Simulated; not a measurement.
# HfN/SiC/TaN: the effect of an inserted layer, part 5 of 8

What does a monolayer at the interface do to tunnelling in HfN/SiC/TaN? The lower electrode is HfN rock salt(111), the upper one TaN rock salt(111); the barrier is SiC zinc blende(111) (whole bilayers). In the first transport cell, after relaxation, the nearest pair of electrode and barrier is N–C at 3.35 Å, at a slant, too long for a bond, at the lower face and Ta–Si at 2.97 Å, at a slant, at the upper one. A gap without bonds adds to the barrier. Added layers are forced onto the same net, whatever their own spacing. All share a net of side 3.15 Å, which strains the lower electrode by -1.7 %, the upper one by +0.8 % and the barrier by +1.7 %, against typed lattice constants near PBE's. The first steps treat the bulk electrodes alone.

PBE DFT, plane waves, PAW files (the session's first sound run).

So far, transmission at the Fermi level (a spin, zone mean): step 5 (T(E) of the junction, inserted clean, atomic planes in the barrier 6) 0.232; step 6 (conductance, inserted clean, atomic planes in the barrier 6) 0.245.

## Step 7: Relaxation, 16 atoms, inserted 2 monolayer of Pd at the left face

This step: PBE DFT, plane waves, PAW files.

System of this step: HfN/2 monolayer of Pd/SiC/TaN. The cell holds 16 atoms: 2 Hf, 4 N, 2 Pd, 3 C, 3 Si and 2 Ta. Cell: a = 3.150 Å, b = 3.150 Å, c = 35.991 Å, α = 90.0°, β = 90.0°, γ = 120.0°. Vacuum lies along c.

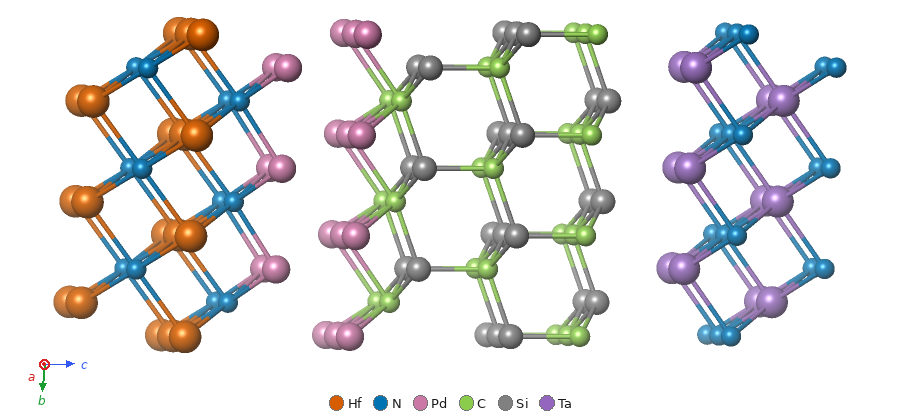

The cell of this step (hafnium orange, nitrogen blue, palladium pink, carbon green, silicon grey, tantalum purple). Bonds to atoms that aren't drawn are left out. 2×3×1 cells are drawn. Some periodic images of atoms are drawn too.

The new interface needs a relaxation of its own, since bond lengths at the faces set the dipole and the overlap. A short slab in vacuum serves: only the barrier and the layers next to it are taken over, and later cells can add or drop layers in the barrier's middle. The dipole correction removes the field that unlike faces would set up across the vacuum.

Input file input.yaml:

```yaml
crystal:
  lattice:
    - [3.15, 0.0, 0.0]
    - [-1.575, 2.7279800219, 0.0]
    - [0.0, 0.0, 35.9908054411]
  atoms:
    - { symbol: Hf, position: [0.33333333, 0.66666667, 0.2222789933] }
    - { symbol: "N", position: [0.66666667, 0.33333333, 0.2590355958] }
    - { symbol: Hf, position: [0.0, 0.0, 0.2957921984] }
    - { symbol: "N", position: [0.33333333, 0.66666667, 0.3325488009] }
    - { symbol: Pd, position: [0.66666667, 0.33333333, 0.3644106745] }
    - { symbol: Pd, position: [0.0, 0.0, 0.4200248786] }
    - { symbol: C, position: [0.33333333, 0.66666667, 0.4544209369] }
    - { symbol: Si, position: [0.66666667, 0.33333333, 0.4717765859] }
    - { symbol: C, position: [0.66666667, 0.33333333, 0.5238435328] }
    - { symbol: Si, position: [0.0, 0.0, 0.5411991818] }
    - { symbol: C, position: [0.0, 0.0, 0.5932661287] }
    - { symbol: Si, position: [0.33333333, 0.66666667, 0.6106217777] }
    - { symbol: Ta, position: [0.66666667, 0.33333333, 0.6719508692] }
    - { symbol: "N", position: [0.0, 0.0, 0.7072075817] }
    - { symbol: Ta, position: [0.33333333, 0.66666667, 0.7424642942] }
    - { symbol: "N", position: [0.66666667, 0.33333333, 0.7777210067] }
kpoints:
  mp_grid: { grid: [8, 8, 1] }
scf:
  occupations: { method: fermi_dirac, width: 0.1 }
  max_iter: 150
hamiltonian:
  xc: pbe
efield:
  axis: 3
  dipole_correction: true
relax:
  f_tol: 0.04
  max_steps: 60
output:
  forces: true
```

Command:

```console
$ dft run input.yaml --threads 4 --pin off --max-ram 10240MiB --backend cpu --events-out ev --progress --plain --runs-dir out
```

Numbers of over 12 decimals in the logs are rounded to 6 here.

What it wrote:

```text
[...]
Crystal: 16 atoms, lattice volume = 309.274 Å³
Basis set: ecut = 420 eV, 5965 PW (Γ), exchange–correlation on 48×48×486 points (8 copies of the dense FFT grid, shifted against one another)
Bands: 95, of which v1, the nominal top of the filled ones, is band 79 counted from 1 (78 counted from 0)
Symmetry: 6 space group operations
[...]
k-points: 10 of 64 (time reversal used)
[...]
SCF iter   1: F=—  HF=-69452.377871 eV  |F-HF|=—  |Δ(HF+E_count)|=         —  Δρ=1.72e-2  dr2=2.97e1  ethr=1.77e-3  p=-0.043 e·Å  D=-2.51e-2 V/Å  ΔV_dip=0.90 eV  dr2_dipole=3.08e1  V_vac-E_F(+/−)=6.53/5.63 eV  ⟨swp⟩=8.2  Hψ=4626  notcnv=0  defer=6
[...]
SCF iter   9: F=-69451.926681 eV  HF=-69451.926685 eV  |F-HF|=3.66e-6  |Δ(HF+E_count)|=   6.46e-6  Δρ=2.15e-5  dr2=4.39e-6  ethr=2.53e-8  p=-0.145 e·Å  D=-8.46e-2 V/Å  ΔV_dip=3.04 eV  dr2_dipole=3.99e-7  V_vac-E_F(+/−)=7.56/4.52 eV  ⟨swp⟩=5.0  Hψ=3576  notcnv=0
SCF 1 converged in 9 iterations: F = -69451.926681 eV  dr2 = 4.39e-6
[...]
relax step   1: F+E_penalty+E_count = -69451.92668115 eV  Δ(F+E_penalty+E_count) = +0.000e0 eV  max|allowed force component| = 4.890e0 eV/Å  Δτ_max = 0.0000 Å  (9 SCF iters, dr2 threshold 4.00e-5 eV, accepted)
[...]
SCF iter   1: F=—  HF=-69453.665510 eV  |F-HF|=—  |Δ(HF+E_count)|=         —  Δρ=1.65e-2  dr2=6.30e0  ethr=3.10e-3  p=-0.145 e·Å  D=-8.46e-2 V/Å  ΔV_dip=3.04 eV  dr2_dipole=2.10e0  V_vac-E_F(+/−)=7.60/4.56 eV  ⟨swp⟩=5.8  Hψ=2628  notcnv=0  defer=13
[...]
SCF iter   7: F=-69453.398287 eV  HF=-69453.398382 eV  |F-HF|=9.51e-5  |Δ(HF+E_count)|=   2.46e-5  Δρ=6.47e-5  dr2=7.16e-5  ethr=6.33e-8  p=-0.076 e·Å  D=-4.43e-2 V/Å  ΔV_dip=1.60 eV  dr2_dipole=3.76e-5  V_vac-E_F(+/−)=6.09/4.49 eV  ⟨swp⟩=3.8  Hψ=3984  notcnv=0
SCF 2 converged in 7 iterations: F = -69453.398287 eV  dr2 = 7.16e-5
relax step   2: F+E_penalty+E_count = -69453.39828661 eV  Δ(F+E_penalty+E_count) = -1.472e0 eV  max|allowed force component| = 1.694e0 eV/Å  Δτ_max = 0.1960 Å  (7 SCF iters, dr2 threshold 1.00e-4 eV, accepted)
SCF iter   1: F=—  HF=-69453.934095 eV  |F-HF|=—  |Δ(HF+E_count)|=         —  Δρ=1.76e-2  dr2=7.02e0  ethr=3.10e-3  p=-0.076 e·Å  D=-4.43e-2 V/Å  ΔV_dip=1.60 eV  dr2_dipole=5.66e0  V_vac-E_F(+/−)=6.15/4.56 eV  ⟨swp⟩=5.5  Hψ=2794  notcnv=0  defer=10
[...]
SCF iter   7: F=-69453.751744 eV  HF=-69453.751805 eV  |F-HF|=6.14e-5  |Δ(HF+E_count)|=   1.19e-5  Δρ=6.79e-5  dr2=5.55e-5  ethr=6.33e-8  p=-0.054 e·Å  D=-3.17e-2 V/Å  ΔV_dip=1.14 eV  dr2_dipole=1.71e-5  V_vac-E_F(+/−)=5.62/4.47 eV  ⟨swp⟩=3.7  Hψ=3909  notcnv=0
[...]
SCF 3 converged in 7 iterations: F = -69453.751744 eV  dr2 = 5.55e-5
relax step   3: F+E_penalty+E_count = -69453.75174351 eV  Δ(F+E_penalty+E_count) = -3.535e-1 eV  max|allowed force component| = 5.636e-1 eV/Å  Δτ_max = 0.1907 Å  (7 SCF iters, dr2 threshold 1.00e-4 eV, accepted)
[...]
relax step   4: F+E_penalty+E_count = -69453.84160994 eV  Δ(F+E_penalty+E_count) = -8.987e-2 eV  max|allowed force component| = 7.381e-1 eV/Å  Δτ_max = 0.2000 Å  (7 SCF iters, dr2 threshold 3.52e-5 eV, accepted)
[...]
relax step   5: F+E_penalty+E_count = -69453.88896600 eV  Δ(F+E_penalty+E_count) = -4.736e-2 eV  max|allowed force component| = 5.803e-1 eV/Å  Δτ_max = 0.1349 Å  (7 SCF iters, dr2 threshold 6.03e-5 eV, accepted)
[...]
relax step   6: F+E_penalty+E_count = -69453.90839567 eV  Δ(F+E_penalty+E_count) = -1.943e-2 eV  max|allowed force component| = 1.210e-1 eV/Å  Δτ_max = 0.0450 Å  (6 SCF iters, dr2 threshold 1.00e-4 eV, accepted)
SCF iter   1: F=—  HF=-69453.910532 eV  |F-HF|=—  |Δ(HF+E_count)|=         —  Δρ=8.95e-4  dr2=7.78e-3  ethr=7.82e-5  p=-0.059 e·Å  D=-3.45e-2 V/Å  ΔV_dip=1.24 eV  dr2_dipole=4.20e-3  V_vac-E_F(+/−)=5.76/4.51 eV  ⟨swp⟩=2.5  Hψ=1702  notcnv=0  defer=20
[...]
SCF iter   8: F=-69453.909920 eV  HF=-69453.909920 eV  |F-HF|=6.24e-9  |Δ(HF+E_count)|=   1.90e-8  Δρ=1.54e-6  dr2=4.18e-8  ethr=6.33e-11  p=-0.060 e·Å  D=-3.53e-2 V/Å  ΔV_dip=1.27 eV  dr2_dipole=2.26e-8  V_vac-E_F(+/−)=5.77/4.50 eV  ⟨swp⟩=5.8  Hψ=3828  notcnv=0
[...]
SCF 7 converged in 8 iterations: F = -69453.909920 eV  dr2 = 4.18e-8
relax step   7: F+E_penalty+E_count = -69453.90991996 eV  Δ(F+E_penalty+E_count) = -1.524e-3 eV  max|allowed force component| = 9.021e-3 eV/Å  Δτ_max = 0.0137 Å  (8 SCF iters, accepted)
SCF converged after 8 iterations
Free energy (F): -69453.909920 eV
[...]
Internal energy: -69453.606301 eV  (E = F + TS)
E sigma→0 (E₀):  -69453.758110 eV
Entropy (-TS):   -0.303619 eV (-18.976 meV/atom)
Fermi energy:    8.200561 eV
Dipole field:    D = -0.035168 V/Å  (p = -0.060107 e·Å, saw-weighted, corrected)
Work function:   Φ+ = 5.7652 eV   Φ− = 4.4992 eV
[...]
--- Forces (eV/Å), atoms counted from 1 ---
  atom   1  Hf    -0.00000000     0.00000000    -0.00057415
  atom   2  N      0.00000000    -0.00000000    -0.00433776
  atom   3  Hf    -0.00000000     0.00000000     0.00800460
  atom   4  N      0.00000000     0.00000000    -0.00305271
  atom   5  Pd    -0.00000000     0.00000000     0.00521935
  atom   6  Pd     0.00000000    -0.00000000    -0.00706156
  atom   7  C     -0.00000000     0.00000000    -0.00880539
  atom   8  Si     0.00000000    -0.00000000     0.00584740
  atom   9  C     -0.00000000     0.00000000    -0.00119386
  atom  10  Si     0.00000000    -0.00000000    -0.00867124
  atom  11  C     -0.00000000     0.00000000     0.00902000
  atom  12  Si     0.00000000    -0.00000000     0.00332821
  atom  13  Ta    -0.00000000     0.00000000     0.00394421
  atom  14  N      0.00000000    -0.00000000     0.00329911
  atom  15  Ta    -0.00000000     0.00000000    -0.00503530
  atom  16  N     -0.00000000     0.00000000     0.00005092
  max |Σ_I F_I| component: 1.82e-5 eV/Å
--- Relaxed structure (7 steps of the walk, 7 accepted, 0 SCFs on fresh bases) ---
  F+E_penalty+E_count = -69453.90991996 eV   max|allowed force component| = 9.021e-3 eV/Å
  atoms:
    - { symbol: Hf, position: [0.333333, 0.666667, 0.210622] }
    - { symbol: N, position: [0.666667, 0.333333, 0.248096] }
    - { symbol: Hf, position: [-2.5281544503760065e-17, 1.619075245968442e-17, 0.286942] }
    - { symbol: N, position: [0.333333, 0.666667, 0.316601] }
    - { symbol: Pd, position: [0.666667, 0.333333, 0.358634] }
    - { symbol: Pd, position: [-2.499651657838174e-17, 1.6190752459683157e-17, 0.411849] }
    - { symbol: C, position: [0.333333, 0.666667, 0.459759] }
    - { symbol: Si, position: [0.666667, 0.333333, 0.474658] }
    - { symbol: C, position: [0.666667, 0.333333, 0.528291] }
    - { symbol: Si, position: [-1.993348382385715e-17, 1.619075245968318e-17, 0.544997] }
    - { symbol: C, position: [-1.9495328174684502e-17, 1.6190752459683178e-17, 0.598101] }
    - { symbol: Si, position: [0.333333, 0.666667, 0.617092] }
    - { symbol: Ta, position: [0.666667, 0.333333, 0.682653] }
    - { symbol: N, position: [-1.7534806048165163e-17, 1.6190752459683147e-17, 0.716679] }
    - { symbol: Ta, position: [0.333333, 0.666667, 0.754311] }
    - { symbol: N, position: [0.666667, 0.333333, 0.779278] }
```

Wall time 52 s (4 threads of Arm Neoverse V1, shared host); peak memory 1.1 GiB.

Step by step:

```csv
step,energy less that of the first step (eV),largest force component (eV/Å)
1,0.0000,4.8897
2,-1.4716,1.6942
3,-1.8251,0.5636
4,-1.9149,0.7381
5,-1.9623,0.5803
6,-1.9817,0.1210
7,-1.9832,0.0090
```

Forces are held to the 6 operations that the run works with; a distortion that breaks them can't arise in this run.

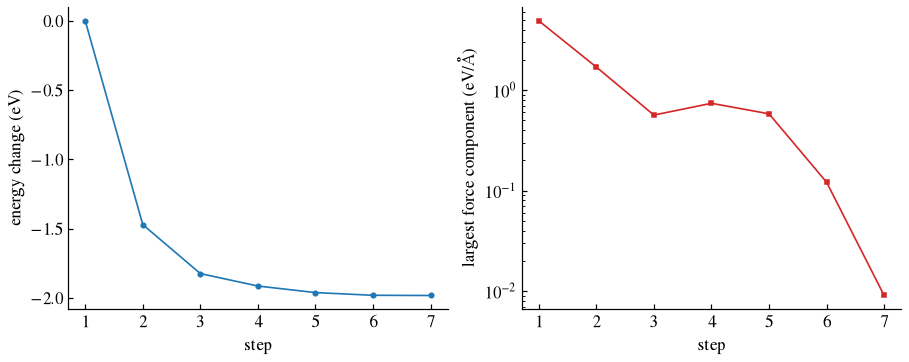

Energy and largest force along the relaxation.

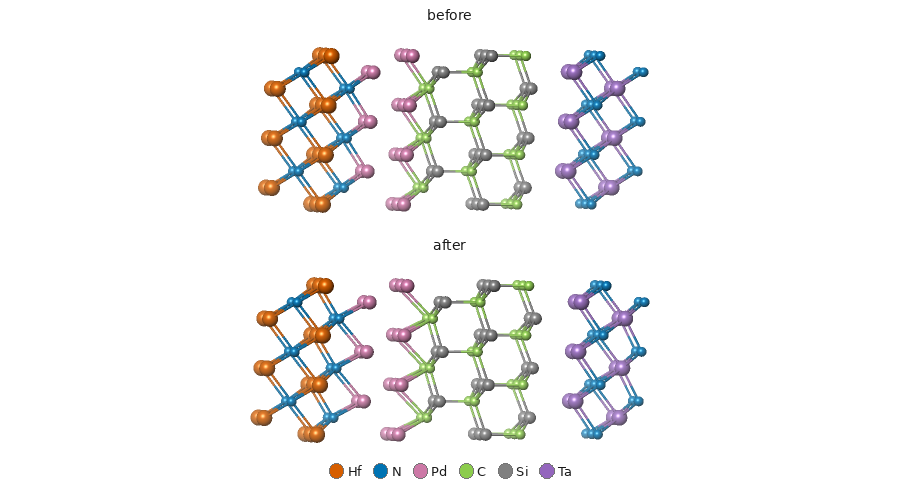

The structure before and after the relaxation, drawn at the same scale. Bonds to atoms that aren't drawn are left out.

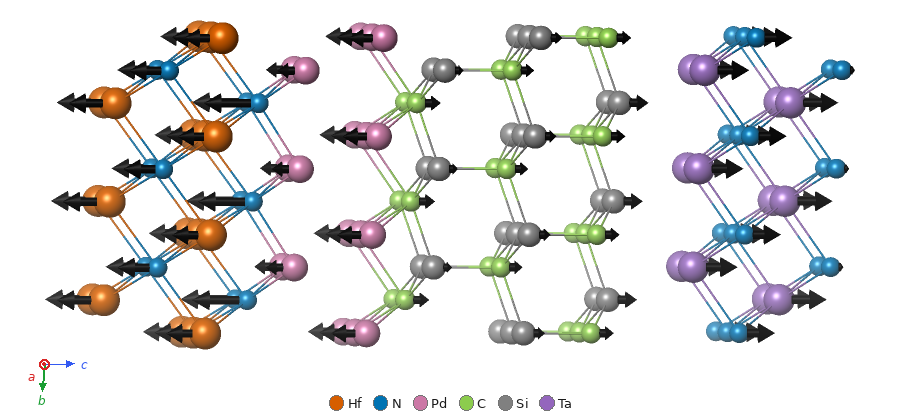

Displacements in the relaxation, exaggerated; the longest in the cell stands for 0.57 Å. Bonds to atoms that aren't drawn are left out. 2×3×1 cells are drawn. Some periodic images of atoms are drawn too.

The atoms that moved most (Å):

```csv
atom,dx,dy,dz,length
N4,0.000,0.000,-0.574,0.574
Ta15,0.000,0.000,0.426,0.426
Hf1,0.000,0.000,-0.420,0.420
N2,0.000,0.000,-0.394,0.394
Ta13,0.000,0.000,0.385,0.385
N14,0.000,0.000,0.341,0.341
Hf3,0.000,0.000,-0.319,0.319
Pd6,0.000,0.000,-0.294,0.294
```

The relaxed structure:

```cif
data_structure
_symmetry_space_group_name_H-M 'P 1'
_symmetry_Int_Tables_number 1
_cell_length_a 3.1500
_cell_length_b 3.1500
_cell_length_c 35.9908
_cell_angle_alpha 90.000
_cell_angle_beta 90.000
_cell_angle_gamma 120.000
_cell_volume 309.27
loop_
_atom_site_label
_atom_site_type_symbol
_atom_site_fract_x
_atom_site_fract_y
_atom_site_fract_z
_atom_site_occupancy
Hf1 Hf 0.33333 0.66667 0.21062 1
N2 N 0.66667 0.33333 0.24810 1
Hf3 Hf 0.00000 0.00000 0.28694 1
N4 N 0.33333 0.66667 0.31660 1
Pd5 Pd 0.66667 0.33333 0.35863 1
Pd6 Pd 0.00000 0.00000 0.41185 1
C7 C 0.33333 0.66667 0.45976 1
Si8 Si 0.66667 0.33333 0.47466 1
C9 C 0.66667 0.33333 0.52829 1
Si10 Si 0.00000 0.00000 0.54500 1
C11 C 0.00000 0.00000 0.59810 1
Si12 Si 0.33333 0.66667 0.61709 1
Ta13 Ta 0.66667 0.33333 0.68265 1
N14 N 0.00000 0.00000 0.71668 1
Ta15 Ta 0.33333 0.66667 0.75431 1
N16 N 0.66667 0.33333 0.77928 1
```

This step gave:

```yaml
free_energy: -69453.9099 eV
fermi_energy: 8.201 eV
```

The largest force component on a free atom ends at 0.0090 eV/Å. At one or more of this run's solves the program warned of density in the dipole ramp over its bound, where dipole, forces and levels can be off.

(Continued in part 6 of 8.)

[Logs are printed without paths, hosts, clocks, repeated set-up lines and the standing remarks that a program may print on its own settings, such as how far it seeks lower states.]

[Hosts, paths, dates, database ids (printed as entryN), source tags and the programs' standing remarks are cut or masked in the printed files.]
